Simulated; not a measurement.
## Nudged elastic band, with input and output: SiH$_{6}$O

SiH$_{6}$O, computed with RKS PBE-D4/def2-SVP.

One setting was made poor on purpose. It belongs to a series of runs on one base structure; here: band between the two ends. Figures and captions count atoms from 1; the log counts them from 0 in places.

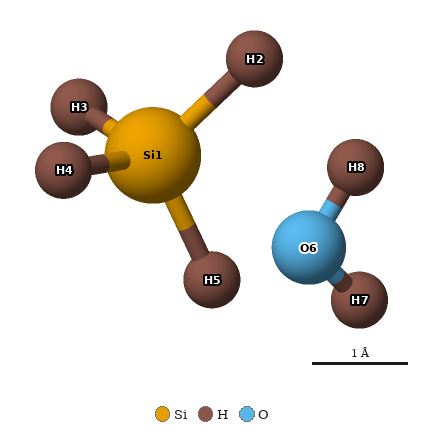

Fig. 1: The starting structure (ball-and-stick view, seen at a tilt; atoms are numbered from 1 in the order of the input).

## The input
```yaml
crystal:
  periodic: [false, false, false]
  atoms:
    - { symbol: Si, position_ang: [0.355393, 0.041696, -0.126238] }
    - { symbol: H, position_ang: [0.381277, -0.090167, 1.372011] }
    - { symbol: H, position_ang: [1.787171, 0.001383, -0.598917] }
    - { symbol: H, position_ang: [-0.252033, 1.342013, -0.552494] }
    - { symbol: H, position_ang: [-0.352921, -1.133034, -0.739889] }
    - { symbol: O, position_ang: [-2.479883, 0.054595, 0.896674] }
    - { symbol: H, position_ang: [-2.55765, -0.897879, 0.700163] }
    - { symbol: H, position_ang: [-2.143555, 0.051692, 1.812488] }
basis:
  gaussian: { orbitals: def2-SVP }
hamiltonian:
  xc: pbe
  dispersion: d4
neb:
  order_check: false
  images: 5
  f_tol: 0.03
  max_iterations: 60
  initial_path: linear
  final_atoms:
    - { symbol: Si, position_ang: [-0.24505991, -0.04257888, -0.78769879] }
    - { symbol: H, position_ang: [-1.02683312, 0.34309027, 3.3983891] }
    - { symbol: H, position_ang: [1.06270438, -0.52631498, -0.2103627] }
    - { symbol: H, position_ang: [-0.15803639, 1.42362897, -1.08399074] }
    - { symbol: H, position_ang: [-0.49277549, -0.80319908, -2.067846] }
    - { symbol: O, position_ang: [-1.52517161, -0.21001478, 0.29917271] }
    - { symbol: H, position_ang: [-1.71938775, -1.12223493, 0.5772519] }
    - { symbol: H, position_ang: [-1.15764111, 0.3079224, 2.63888251] }
```

Run on 1 thread of Arm Neoverse V2, 24 GiB of memory available, shared host.

Launched with:
```bash
dft run input.yaml --threads 1 --pin off --max-ram 2048MiB --backend cpu --events-out ev --progress --plain --runs-dir out
```

## What the program printed
```
Engine: dft, aarch64-unknown-linux-gnu
Functional definition: PBE
  parameter kappa = 0.804
  parameter beta = 0.06672455060314922
  exchange = pbe_x(kappa = kappa, mu = beta*pi^2/3)
  correlation = pbe_c(beta = beta)
687 factors; their error is unknown
mean field evaluation 1: about -10006.2587 eV, gradient 5.1e1 eV
mean field evaluation 2: about -9991.3776 eV, gradient 1.0e2 eV
mean field evaluation 4: about -10011.0140 eV, gradient 1.8e0 eV
mean field evaluation 8: about -10010.9840 eV, gradient 2.5e-2 eV
mean field -10010.98398675 eV, -367.8968758244 hartree, gradient 1.4e-5 eV, S^2 0.000000; 0 other end points of the search recorded, 0 dependent functions left out
the calculation of the forces begins
reference -10010.98401823 eV, -367.8968769813 hartree; 14, 14 occupied and 48, 48 virtual orbitals, 687 factors
687 factors; their error is unknown
mean field evaluation 16: about -9981.2251 eV, gradient 1.2e2 eV
mean field -10011.40610224 eV, -367.9123882827 hartree, gradient 2.6e-5 eV, S^2 0.000000; 0 other end points of the search recorded, 0 dependent functions left out
[... from here on the field's lines of each further geometry are left out, up to the last ...]
NEB iter   1: max|band force component| = 4.104e0 eV/Å  barrier→ = 4.4028 eV  barrier← = 4.8262 eV  Δτ_max = 0.2000 Å  (168 SCF iters)
NEB iter   2: max|band force component| = 3.169e0 eV/Å  barrier→ = 2.7751 eV  barrier← = 3.1984 eV  Δτ_max = 0.2000 Å  (141 SCF iters)
NEB iter   3: max|band force component| = 3.642e0 eV/Å  barrier→ = 1.9722 eV  barrier← = 2.3956 eV  Δτ_max = 0.1017 Å  (146 SCF iters)
NEB iter   4: max|band force component| = 1.221e0 eV/Å  barrier→ = 1.4832 eV  barrier← = 1.9066 eV  Δτ_max = 0.2000 Å  (128 SCF iters)
NEB iter   5: max|band force component| = 1.127e0 eV/Å  barrier→ = 1.1316 eV  barrier← = 1.5550 eV  Δτ_max = 0.2000 Å  (126 SCF iters)
NEB iter   6: max|band force component| = 3.098e0 eV/Å  barrier→ = 1.4147 eV  barrier← = 1.8381 eV  Δτ_max = 0.1009 Å  (125 SCF iters)
NEB iter   7: max|band force component| = 8.965e-1 eV/Å  barrier→ = 1.1370 eV  barrier← = 1.5603 eV  CI = image 2  Δτ_max = 0.1165 Å  (128 SCF iters)
NEB iter   8: max|band force component| = 1.005e0 eV/Å  barrier→ = 1.4586 eV  barrier← = 1.8820 eV  CI = image 2  Δτ_max = 0.0592 Å  (131 SCF iters)
NEB iter   9: max|band force component| = 9.016e-1 eV/Å  barrier→ = 1.5084 eV  barrier← = 1.9318 eV  CI = image 2  Δτ_max = 0.0583 Å  (126 SCF iters)
NEB iter  10: max|band force component| = 5.651e-1 eV/Å  barrier→ = 1.4636 eV  barrier← = 1.8870 eV  CI = image 2  Δτ_max = 0.0964 Å  (126 SCF iters)
NEB iter  11: max|band force component| = 3.518e-1 eV/Å  barrier→ = 1.4225 eV  barrier← = 1.8459 eV  CI = image 2  Δτ_max = 0.0990 Å  (127 SCF iters)
NEB iter  12: max|band force component| = 3.550e-1 eV/Å  barrier→ = 1.4160 eV  barrier← = 1.8394 eV  CI = image 2  Δτ_max = 0.0420 Å  (124 SCF iters)
NEB iter  13: max|band force component| = 3.391e-1 eV/Å  barrier→ = 1.4090 eV  barrier← = 1.8323 eV  CI = image 2  Δτ_max = 0.0497 Å  (127 SCF iters)
NEB iter  14: max|band force component| = 2.437e-1 eV/Å  barrier→ = 1.4028 eV  barrier← = 1.8262 eV  CI = image 2  Δτ_max = 0.0870 Å  (126 SCF iters)
NEB iter  15: max|band force component| = 1.451e-1 eV/Å  barrier→ = 1.3984 eV  barrier← = 1.8218 eV  CI = image 2  Δτ_max = 0.0543 Å  (126 SCF iters)
NEB iter  16: max|band force component| = 2.002e-1 eV/Å  barrier→ = 1.4022 eV  barrier← = 1.8256 eV  CI = image 2  Δτ_max = 0.0270 Å  (120 SCF iters)
NEB iter  17: max|band force component| = 1.310e-1 eV/Å  barrier→ = 1.3964 eV  barrier← = 1.8198 eV  CI = image 2  Δτ_max = 0.0399 Å  (130 SCF iters)
NEB iter  18: max|band force component| = 5.305e-2 eV/Å  barrier→ = 1.3922 eV  barrier← = 1.8156 eV  CI = image 2  Δτ_max = 0.0133 Å  (122 SCF iters)
NEB iter  19: max|band force component| = 3.822e-2 eV/Å  barrier→ = 1.3917 eV  barrier← = 1.8151 eV  CI = image 2  Δτ_max = 0.0108 Å  (106 SCF iters)
NEB iter  20: max|band force component| = 3.221e-2 eV/Å  barrier→ = 1.3912 eV  barrier← = 1.8146 eV  CI = image 2  Δτ_max = 0.0077 Å  (116 SCF iters)
the calculation of the forces begins
reference -10011.39626131 eV, -367.9120266348 hartree; 14, 14 occupied and 48, 48 virtual orbitals, 687 factors
687 factors; their error is unknown
mean field -10009.57686382 eV, -367.8451650104 hartree, gradient 1.5e-5 eV, S^2 0.000000; 1 other end points of the search recorded, 0 dependent functions left out
the calculation of the forces begins
reference -10009.57689529 eV, -367.8451661672 hartree; 14, 14 occupied and 48, 48 virtual orbitals, 687 factors
NEB iter  21: max|band force component| = 2.819e-2 eV/Å  barrier→ = 1.3910 eV  barrier← = 1.8143 eV  CI = image 2  Δτ_max = 0.0000 Å  (225 SCF iters)
```

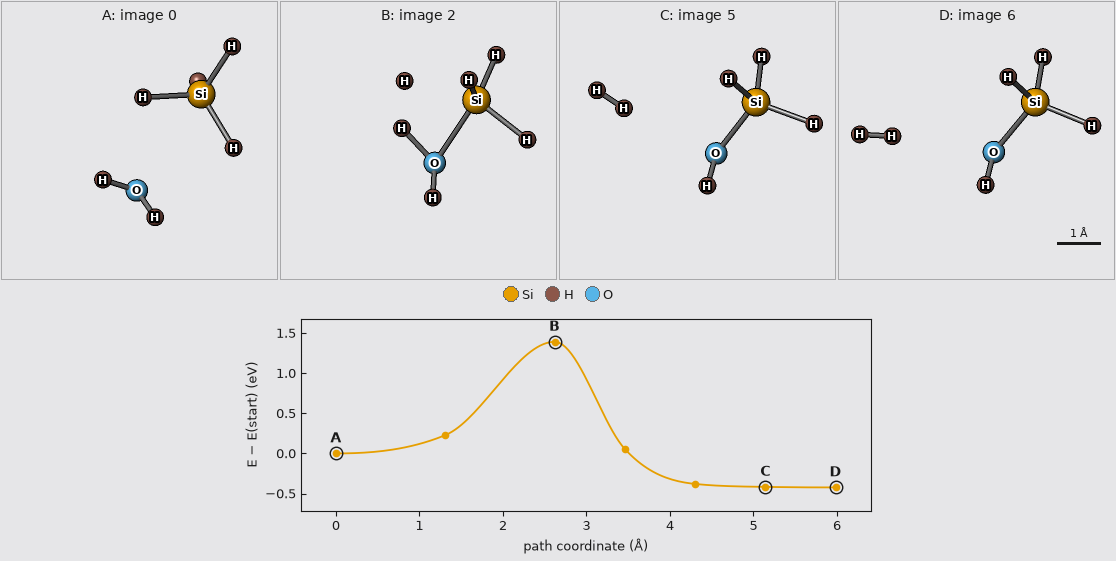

Fig. 2: Images of the last band (counted from 0; ball-and-stick, seen at a tilt) above the energy along the path; the line is a cubic interpolation that uses the forces. The highest image is number 2, 1.391 eV above the start and 1.814 eV above the end (the climbing image); the end lies 0.423 eV below the start. The path is 5.98 Å long. The band converged in 21 iterations.

```
Total energy: -10009.67476983 eV, -367.8487629900 hartree
Atom 0 at    -0.289380     0.115799    -0.182520 Å, force    -0.000004     0.012296     0.026931 eV/Å
Atom 1 at    -0.073561     0.671655     1.490339 Å, force     0.004771    -0.002078    -0.010216 eV/Å
Atom 2 at     1.079339    -0.506918    -0.088737 Å, force     0.013062    -0.000830     0.004896 eV/Å
Atom 3 at    -0.293104     1.531941    -0.681665 Å, force    -0.004238    -0.000916    -0.006067 eV/Å
Atom 4 at    -0.920580    -0.677137    -1.323480 Å, force    -0.015871     0.000466     0.004817 eV/Å
Atom 5 at    -1.788191    -0.425555     0.920658 Å, force     0.025492    -0.009436    -0.010406 eV/Å
Atom 6 at    -1.942641    -1.392514     0.998086 Å, force    -0.015010     0.001586    -0.000513 eV/Å
Atom 7 at    -1.034083     0.053028     1.631118 Å, force    -0.008204    -0.001087    -0.009442 eV/Å
Dipole moment:    -0.190273    -0.371270     0.208600 e Å
this run last wrote the band of iteration 21 to [file]
```

## The last band as extended XYZ (Å, eV, eV/Å)
```
8
Properties=species:S:1:pos:R:3:forces:R:3 image=0 energy=-10011.06573
Si    0.3554    0.0417   -0.1262    0.0034   0.0004   0.0036
H     0.3813   -0.0902    1.3720   -0.0008  -0.0011  -0.0014
H     1.7872    0.0014   -0.5989   -0.0018   0.0002  -0.0007
H    -0.2520    1.3420   -0.5525    0.0005  -0.0007  -0.0008
H    -0.3529   -1.1330   -0.7399   -0.0001   0.0015  -0.0008
O    -2.4799    0.0546    0.8967   -0.0022  -0.0018   0.0008
H    -2.5577   -0.8979    0.7002   -0.0002  -0.0012  -0.0002
H    -2.1436    0.0517    1.8125    0.0011   0.0028  -0.0005
8
Properties=species:S:1:pos:R:3:forces:R:3 image=1 energy=-10010.83794
Si    0.1481    0.1864   -0.2117    0.1670   0.0373  -0.0197
H     0.0222    0.3164    1.2892    0.0553  -0.1421  -0.0991
H     1.5479   -0.3172   -0.3928    0.1988   0.1179  -0.1761
H    -0.0449    1.5607   -0.7767    0.0455   0.0251  -0.0486
H    -0.7510   -0.7692   -0.9408    0.0387  -0.0369   0.1678
O    -2.3886   -0.3155    1.1453   -0.2311   0.0186   0.1255
H    -2.1830   -1.2556    0.9797   -0.0601   0.0283   0.0230
H    -1.6128   -0.0356    1.6716   -0.2141  -0.0481   0.0273
8
Properties=species:S:1:pos:R:3:forces:R:3 image=2 energy=-10009.67474
Si   -0.2894    0.1158   -0.1825    0.0000   0.0123   0.0269
H    -0.0736    0.6717    1.4903    0.0048  -0.0021  -0.0102
H     1.0793   -0.5069   -0.0887    0.0131  -0.0008   0.0049
H    -0.2931    1.5319   -0.6817   -0.0042  -0.0009  -0.0061
H    -0.9206   -0.6771   -1.3235   -0.0159   0.0005   0.0048
O    -1.7882   -0.4256    0.9207    0.0255  -0.0094  -0.0104
H    -1.9426   -1.3925    0.9981   -0.0150   0.0016  -0.0005
H    -1.0341    0.0530    1.6311   -0.0082  -0.0011  -0.0094
8
Properties=species:S:1:pos:R:3:forces:R:3 image=3 energy=-10011.01048
Si   -0.5110   -0.0379   -0.3407   -0.2571  -0.2449  -0.2173
H     0.0373    0.7506    1.8158    0.1106   0.1417   0.4892
H     0.9083   -0.4981   -0.0742   -0.2347  -0.0427   0.1463
H    -0.4782    1.4525   -0.5499   -0.1715  -0.1568   0.1560
H    -0.9494   -0.6957   -1.6030    0.0520  -0.0770  -0.4109
O    -1.7571   -0.4886    0.7529   -0.0080  -0.0603  -0.2987
H    -1.8855   -1.4445    0.8871    0.0005  -0.0210  -0.1960
H    -0.6267    0.3319    1.8759    0.5082   0.4609   0.3315
8
Properties=species:S:1:pos:R:3:forces:R:3 image=4 energy=-10011.44593
Si   -0.6505   -0.0976   -0.5373   -0.0105  -0.0149  -0.0336
H     0.2894    0.8619    2.3239    0.0263   0.0237   0.0813
H     0.7539   -0.5626   -0.2405   -0.0199  -0.0158  -0.0076
H    -0.6846    1.3990   -0.5884   -0.0192  -0.0137  -0.0123
H    -1.0494   -0.6613   -1.8760    0.0023  -0.0032  -0.0426
O    -1.7558   -0.5474    0.6577   -0.0097  -0.0033  -0.0177
H    -1.8014   -1.5011    0.8443    0.0043  -0.0033  -0.0146
H    -0.3637    0.4795    2.1802    0.0263   0.0306   0.0471
8
Properties=species:S:1:pos:R:3:forces:R:3 image=5 energy=-10011.48275
Si   -0.7825   -0.0873   -0.7081   -0.0006   0.0005  -0.0035
H     0.4176    0.7695    2.8154   -0.0005  -0.0018   0.0114
H     0.6909   -0.4052   -0.6445   -0.0005  -0.0003  -0.0053
H    -0.9824    1.3900   -0.8512   -0.0013  -0.0004  -0.0060
H    -1.3545   -0.7918   -1.9128   -0.0024  -0.0030  -0.0015
O    -1.5878   -0.5175    0.7113    0.0021   0.0020  -0.0008
H    -1.5129   -1.4547    0.9621    0.0023   0.0026   0.0008
H    -0.1507    0.4673    2.3917    0.0010   0.0003   0.0050
8
Properties=species:S:1:pos:R:3:forces:R:3 image=6 energy=-10011.48909
Si   -0.9314   -0.1030   -0.8294    0.0033  -0.0018  -0.0047
H     0.5722    0.6305    3.1056   -0.0172  -0.0031  -0.0204
H     0.5515   -0.2634   -1.0592   -0.0107   0.0006   0.0008
H    -1.3414    1.3077   -1.1244    0.0028  -0.0121   0.0007
H    -1.6474   -1.0442   -1.7675    0.0055   0.0113   0.0133
O    -1.3625   -0.3729    0.7798   -0.0011  -0.0022  -0.0018
H    -1.1720   -1.2653    1.1183    0.0010   0.0038  -0.0087
H     0.0689    0.4809    2.5405    0.0165   0.0034   0.0207
```

## Summary

| quantity | value |
| --- | --- |
| outcome | converged |
| highest image above the start | 1.391 eV |
| highest image above the end | 1.814 eV |
| wall time | 1.8 min |
| peak memory | 0.11 GiB |

## Notes

A deliberately poor setting: straight start. Whether the highest image is a saddle point, and of what order, was not checked.
